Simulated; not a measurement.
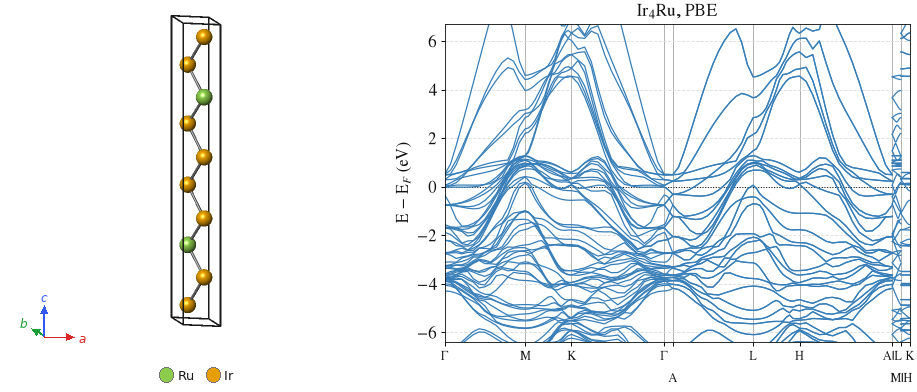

Band structure, beside the structure. Energies are counted from the Fermi level.

System: Ir4Ru, space group P6_3/mmc (No. 194), 10 atoms in the cell; a = 2.74 Å, b = 2.74 Å, c = 22.07 Å, α = 90.00°, β = 90.00°, γ = 120.00°.

Computed with an electronic-structure code: DFT PBE, scalar-relativistic, plane waves, PAW, no spin polarisation, 18×18×2 k mesh, 420 eV cutoff.

Does this material conduct, going by its bands?

Answer. A metal: 17 bands cross the Fermi level along this path.

The structure is an invented one, so it need not be a known or stable phase. Spin-orbit coupling is left out, which matters for Ir.

Cost: the PBE single point behind this took 71 s of wall time on 4 threads of Intel Xeon Platinum 8259CL (Skylake/Cascade Lake). Shared host; development build.
